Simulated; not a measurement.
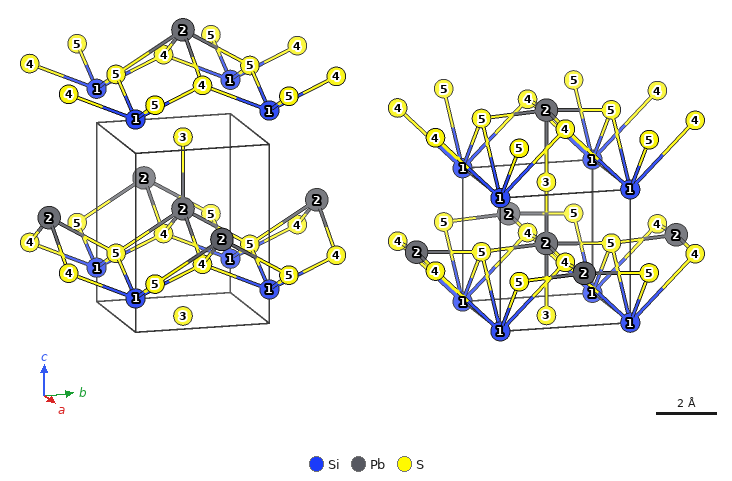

Two geometries of solid SiPbS3 (built on the tetragonal perovskite type) (coarse preliminary run), drawn at one scale. One is the start of a relaxation, the other its converged end. Style: ball-and-stick. Shown: the cell of the calculation, slightly off an axis.

Level of theory: DFT PBE, scalar-relativistic, plane waves, PAW. (plane-wave cutoff 420 eV; k-point mesh 4 × 4 × 4; occupations gaussian; smearing width 0.1 eV; no spin polarisation; cell and atoms relaxed; force threshold 0.04 eV/Å; at most 70 steps)

Question: Which one is relaxed?

Answer: The left one is the relaxed one. Case: tetragonal perovskite type (P4mm, No. 99). The atom that moves furthest relative to the cell is Si1 (1.16 Å along +c). By element the largest moves are Si 1.16 Å, S 0.80 Å, Pb 0.40 Å. The volume changes by +42.5 %, with a = b 4.521 → 4.659 Å (+3.1 %), c 4.578 → 6.144 Å (+34.2 %). Near-neighbour distances that change, for instance: Pb2–S3 2.472 → 3.684 Å, Si1–S4 3.169 → 2.543 Å, Pb2–S4 2.265 → 2.707 Å, Pb2–S3 (another image) 2.106 → 2.460 Å. Near contacts open, among them: Pb2–S3 (2.47 → 3.68 Å). Among the angles between lasting bonds that change: S4–Pb2–S4 173.0° → 118.7°, Pb2–S4–Pb2 173.0° → 118.7°, S3–Pb2–S4 93.5° → 120.6°. The space group stays P4mm (No. 99). Over 14 accepted moves (17 points after the start) the energy falls by 7.260 eV per cell of the calculation. The largest force component goes from 7.3 to 0.013 eV/Å. The pressure goes from 40.31 to 0.05 GPa. The line search rejected the trial step at point 11 of the run, counted from 0. The SCF was repeated twice at an unchanged geometry on a basis and grid sized afresh for the cell, which shifted the energy by 91.0 meV per cell of the calculation at most.

Cost: the PBE cell relaxation behind this (5 atoms in its input) took 96 s of wall time on one thread of Arm Neoverse V1, with a peak memory of 0.34 GiB. Launch command: `dft run input.yaml --threads 1 --pin off --max-ram 2560MiB --backend cpu --events-out ev --progress --plain --runs-dir out`. The host was shared with other jobs. The program was a development build.
